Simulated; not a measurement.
**C2H7FSi···CH4: density, localisation and related maps**

The calculation's input:

```
crystal:
  periodic: [false, false, false]
  atoms:
    - {symbol: Si, position_ang: [0.348213, -0.385307, -0.645552]}
    - {symbol: C, position_ang: [-1.387042, 1.547817, 2.635951]}
    - {symbol: C, position_ang: [-0.207340, -2.042729, -1.271077]}
    - {symbol: C, position_ang: [1.708066, 0.352377, -1.671998]}
    - {symbol: H, position_ang: [-0.803708, 0.551073, -0.554567]}
    - {symbol: H, position_ang: [-0.547895, 0.860749, 2.533756]}
    - {symbol: F, position_ang: [0.902623, -0.577700, 0.853810]}
    - {symbol: H, position_ang: [-1.196390, 2.444222, 2.045855]}
    - {symbol: H, position_ang: [-2.296364, 1.066567, 2.275901]}
    - {symbol: H, position_ang: [-1.512678, 1.822986, 3.683121]}
    - {symbol: H, position_ang: [-0.975770, -2.467743, -0.621311]}
    - {symbol: H, position_ang: [-0.629550, -1.949827, -2.275659]}
    - {symbol: H, position_ang: [0.627495, -2.746449, -1.318466]}
    - {symbol: H, position_ang: [2.569903, -0.317577, -1.725073]}
    - {symbol: H, position_ang: [1.359302, 0.537170, -2.691946]}
    - {symbol: H, position_ang: [2.041035, 1.304571, -1.252744]}
basis:
  gaussian: {orbitals: def2-TZVPP}
hamiltonian: {xc: pbe0, dispersion: d4}
output: {orbitals: {seedname: orbitals}}
```

Command:

```sh
dft run in.yaml --threads 8 --pin off --events-out ev --progress --plain --max-ram 19148MiB
```

The product side of a reaction path; geometry: PBE0-D4/def2-TZVP.

Theory: RKS PBE0-D4/def2-TZVPP.

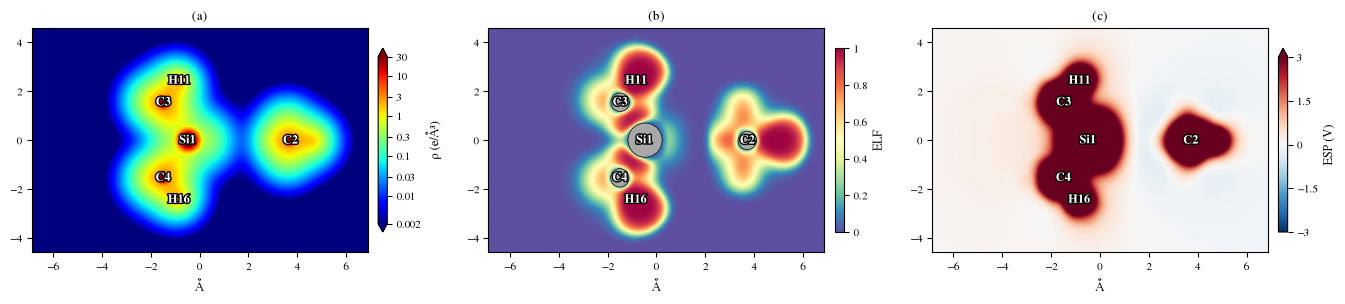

Figure 1. (a) electron density; (b) ELF; (c) electrostatic potential on the plane of atoms C3, Si1 and C4. Grey discs cover the atomic cores in the ELF map.

**Read the bonding off the picture.**

The plane passes through Si, C and H nuclei.
C–Si (1.86 Å): ρ at the midpoint is about 1 e/Å³; the ELF peaks at about 0.95 between the atoms: localised, covalent bonding.
C–H (1.09 Å): the density is about 1.9 e/Å³ at the midpoint; the ELF climbs to about 1 towards the hydrogen, as it does in any bond to H: an ordinary covalent bond to hydrogen.
Outside the dense part of the complex the potential is most negative (−0.3 V) near H6, which lies off the plane.

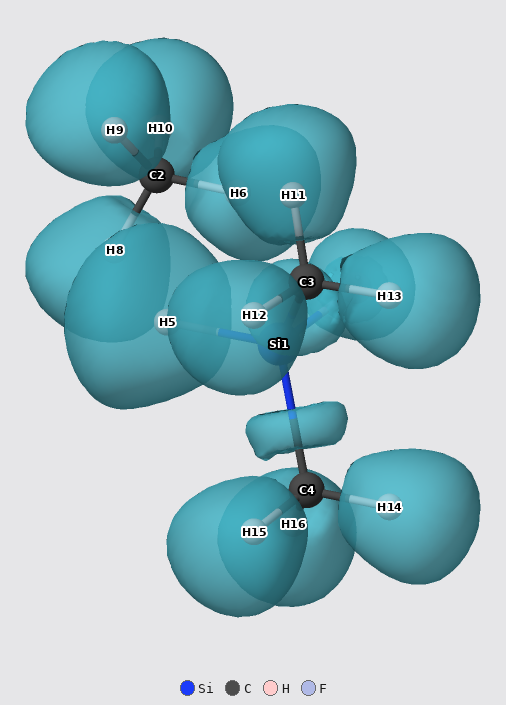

Figure 2. Isosurface of the electron localisation function at 0.8 (cyan), seen at an oblique angle. Only the valence region is drawn (cores and ρ < 0.01 e/Å³ removed).

**What do the ELF domains correspond to?**

The ELF exceeds this value in two regions between bonded C–Si atoms (shared pairs), eleven regions around hydrogen nuclei and one region wrapped around F (its lone pairs, merged into a ring or cap). Profiles from the grid: F7···H6 (2.64 Å): the ELF dips to about 0 between them; a weak contact between the two molecules. Si–F (1.61 Å): the ELF peaks at about 0.85 in the valence shell of F, 0.6 Å from its nucleus, and is about 0.45 at the midpoint.

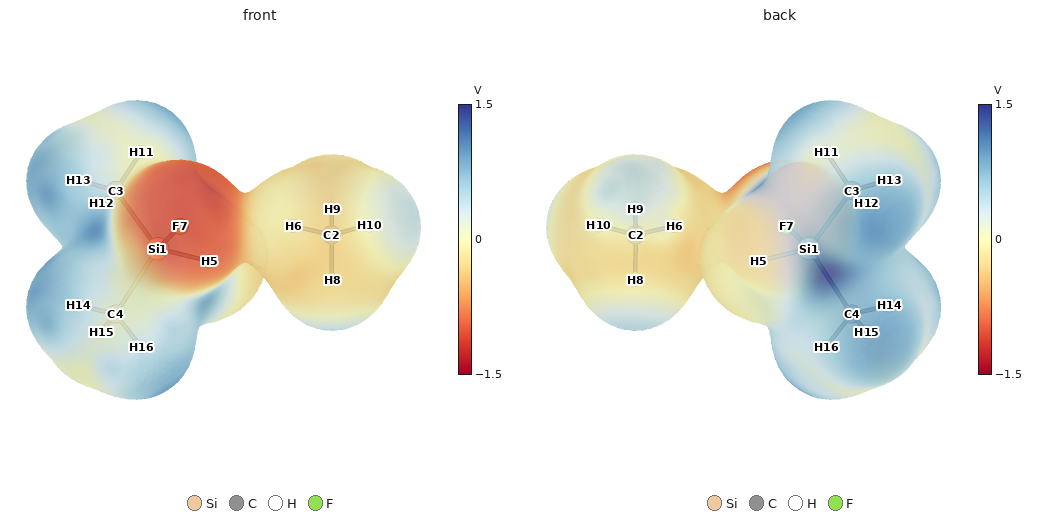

Figure 3. The electrostatic potential painted on the density surface at 0.002 e/bohr³, seen from the front and from behind; the colour scale runs from red (negative) to blue (positive).

**Which sites attract a positive test charge, and which a negative one?**

A positive charge is drawn to the negative regions and a negative charge to the positive ones. The most negative region (about −1.1 V) lies over F7, the most positive (about +1.2 V) over Si1.

Run time: the PBE0-D4/def2-TZVPP run behind this (16 atoms in its input) took 6.5 s of wall time on 8 threads of Intel Xeon at 2.5 GHz. The host was shared with other jobs. The program was a development build.
